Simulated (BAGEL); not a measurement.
**UHF/def2-TZVPP (density fitting with qzvpp-jkfit) run of AlH2O (SMILES [O][AlH2])**

Aim: the vertical doublet–quartet gap of AlH2O at UHF/def2-TZVPP (density fitting with qzvpp-jkfit), from 2 runs. 

The calculation is run with BAGEL 1.2.2.

4 further runs of the same task are left out: 2 that didn't finish, 2 set aside as unsound or not needed.

### Step 1. The system as given

AlH2O has 4 atoms, charge 0, and is taken as a doublet. As SMILES, `[O][AlH2]`. The coordinates come from a PBE0-D4/def2-TZVP relaxation.

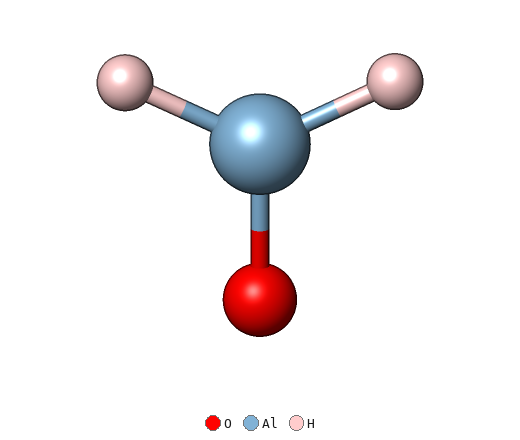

Viewed from a chosen angle; oxygen red, aluminium light blue, hydrogen pink.

### Step 2. A single-point energy at UHF/def2-TZVPP (density fitting with qzvpp-jkfit)

File calc.json:

```json
{ "bagel": [

{
  "title": "molecule",
  "basis": "tzvpp",
  "df_basis": "qzvpp-jkfit",
  "angstrom": "true",
  "geometry": [
    { "atom": "O", "xyz": [    0.062600,   -0.856300,    1.401400 ] },
    { "atom": "Al", "xyz": [    0.011300,    0.029900,   -0.080400 ] },
    { "atom": "H", "xyz": [   -1.149600,   -0.360800,   -1.076000 ] },
    { "atom": "H", "xyz": [    1.131100,    1.126800,   -0.265300 ] }
  ]
},
{
  "title": "uhf",
  "nopen": 1
},
{
  "title": "print",
  "file": "orbitals.molden",
  "orbitals": "true"
}

]}
```

Started as:

```console
$ BAGEL_NUM_THREADS=1 BAGEL calc.json > calc.out
```

Log:

```text
* using 1 threads per process

  ===============================================================
  ===============================================================

  *** Geometry ***

  { "atom" : "O", "xyz" : [      0.118297,     -1.618172,      2.648262 ] },
  { "atom" : "Al", "xyz" : [      0.021354,      0.056503,     -0.151934 ] },
  { "atom" : "H", "xyz" : [     -2.172429,     -0.681813,     -2.033345 ] },
  { "atom" : "H", "xyz" : [      2.137469,      2.129343,     -0.501344 ] },

  Number of auxiliary basis functions:      241

  Since a DF basis is specified, we compute 2- and 3-index integrals:
    o Being stored without compression. Storage requirement is 0.020 GB

  Number of basis functions:      101
  Number of electrons      :       23

    * METHOD: MOLECULE                             0.08

  *** Open-shell HF ***

  === Nuclear Repulsion ===
    43.7851309715

      * DIIS with orbital gradients will be used.

  === UHF iteration (tzvpp) ===
      0       -317.30632847          0.06518609           0.03
      1       -315.78087443          0.13245035           0.04
      2       -315.59178469          0.13402832           0.04
      3       -317.85582507          0.01257888           0.04
      4       -317.93011085          0.00794644           0.04
      5       -317.96188254          0.00401460           0.04
      6       -317.96910666          0.00047795           0.04
      7       -317.96953106          0.00018415           0.04
      8       -317.96975865          0.00004641           0.04
      9       -317.96981659          0.00002324           0.04
     10       -317.96984219          0.00000947           0.04
     11       -317.96984451          0.00000286           0.04
     12       -317.96984477          0.00000078           0.04
     13       -317.96984479          0.00000026           0.04
     14       -317.96984479          0.00000009           0.04
     15       -317.96984479          0.00000005           0.04
     16       -317.96984479          0.00000002           0.04
     17       -317.96984479          0.00000001           0.04
    * SCF iteration converged.

    * S^2 (UHF) is 0.7583

    * Permanent dipole moment:
           (    0.019341,    -0.336854,     0.563464) a.u.

    * METHOD: UHF                                  0.77

    * METHOD: PRINT                                0.03

  ===============================================================
```

Run time: 1 s. Hardware: 1 thread of Arm Neoverse V1, shared host.

### Step 3. The quartet, same level

File job.json:

```json
{ "bagel" : [

{
  "title" : "molecule",
  "basis" : "tzvpp",
  "df_basis" : "qzvpp-jkfit",
  "angstrom" : true,
  "geometry" : [
    { "atom" : "O", "xyz" : [    0.062600,   -0.856300,    1.401400 ] },
    { "atom" : "Al", "xyz" : [    0.011300,    0.029900,   -0.080400 ] },
    { "atom" : "H", "xyz" : [   -1.149600,   -0.360800,   -1.076000 ] },
    { "atom" : "H", "xyz" : [    1.131100,    1.126800,   -0.265300 ] }
  ]
},
{
  "title" : "uhf",
  "nopen" : 3
},
{
  "title" : "print",
  "file" : "orbitals.molden",
  "orbitals" : true
}

]}
```

Started as:

```console
$ BAGEL_NUM_THREADS=1 BAGEL job.json > job.out
```

Log:

```text
* using 1 threads per process

  ===============================================================
  ===============================================================

  *** Geometry ***

  { "atom" : "O", "xyz" : [      0.118297,     -1.618172,      2.648262 ] },
  { "atom" : "Al", "xyz" : [      0.021354,      0.056503,     -0.151934 ] },
  { "atom" : "H", "xyz" : [     -2.172429,     -0.681813,     -2.033345 ] },
  { "atom" : "H", "xyz" : [      2.137469,      2.129343,     -0.501344 ] },

  Number of auxiliary basis functions:      241

  Since a DF basis is specified, we compute 2- and 3-index integrals:
    o Being stored without compression. Storage requirement is 0.020 GB

  Number of basis functions:      101
  Number of electrons      :       23

    * METHOD: MOLECULE                             0.08

  *** Open-shell HF ***

  === Nuclear Repulsion ===
    43.7851309715

      * DIIS with orbital gradients will be used.

  === UHF iteration (tzvpp) ===
      0       -317.26708552          0.05339481           0.03
      1       -316.89299153          0.07844626           0.04
      2       -316.43997186          0.09768223           0.04
      3       -317.66194094          0.00680727           0.04
      4       -317.69217106          0.00600122           0.04
      5       -317.70954955          0.00411806           0.04
      6       -317.72159839          0.00158487           0.04
      7       -317.72455665          0.00172219           0.04
      8       -317.72758333          0.00112160           0.04
      9       -317.73137128          0.00079542           0.04
     10       -317.73148961          0.00019804           0.04
     11       -317.73159472          0.00005759           0.04
     12       -317.73161854          0.00007184           0.04
     13       -317.73162138          0.00002039           0.04
     14       -317.73162409          0.00000820           0.04
     15       -317.73162476          0.00000460           0.04
     16       -317.73162481          0.00000163           0.04
     17       -317.73162481          0.00000069           0.04
     18       -317.73162481          0.00000038           0.04
     19       -317.73162481          0.00000024           0.04
     20       -317.73162481          0.00000025           0.04
     21       -317.73162481          0.00000024           0.04
     22       -317.73162481          0.00000020           0.04
     23       -317.73162481          0.00000011           0.04
     24       -317.73162481          0.00000009           0.04
     25       -317.73162481          0.00000007           0.04
     26       -317.73162481          0.00000005           0.04
     27       -317.73162481          0.00000003           0.04
     28       -317.73162481          0.00000002           0.04
     29       -317.73162481          0.00000002           0.04
     30       -317.73162481          0.00000002           0.04
     31       -317.73162481          0.00000002           0.04
     32       -317.73162481          0.00000002           0.04
     33       -317.73162481          0.00000002           0.04
     34       -317.73162481          0.00000002           0.04
     35       -317.73162481          0.00000002           0.04
     36       -317.73162481          0.00000002           0.04
     37       -317.73162481          0.00000002           0.04
     38       -317.73162481          0.00000002           0.04
     39       -317.73162481          0.00000002           0.04
     40       -317.73162481          0.00000002           0.04
     41       -317.73162481          0.00000001           0.04
     42       -317.73162481          0.00000001           0.04
     43       -317.73162481          0.00000001           0.04
     44       -317.73162481          0.00000001           0.04
     45       -317.73162481          0.00000001           0.04
    * SCF iteration converged.

    * S^2 (UHF) is 3.7712

    * Permanent dipole moment:
           (   -0.041800,     0.733754,    -1.228856) a.u.

    * METHOD: UHF                                  1.89

    * METHOD: PRINT                                0.03

  ===============================================================
```

Run time: 2.1 s. Hardware: 1 thread of Arm Neoverse V1, shared host.

### Step 4. Summary of results

At UHF/def2-TZVPP (density fitting with qzvpp-jkfit):

| quantity | value |
| --- | --- |
| doublet: total energy | -317.96984 Eh |
| doublet: dipole moment | 1.67 D |
| doublet: ⟨S²⟩ | 0.758 |
| quartet: total energy | -317.73162 Eh |
| quartet: dipole moment | 3.64 D |
| quartet: ⟨S²⟩ | 3.771 |
| vertical energy of the quartet above the doublet | 6.482 eV |

**Reading.** At this shape the quartet lies 6.48 eV (149 kcal/mol) above the doublet.
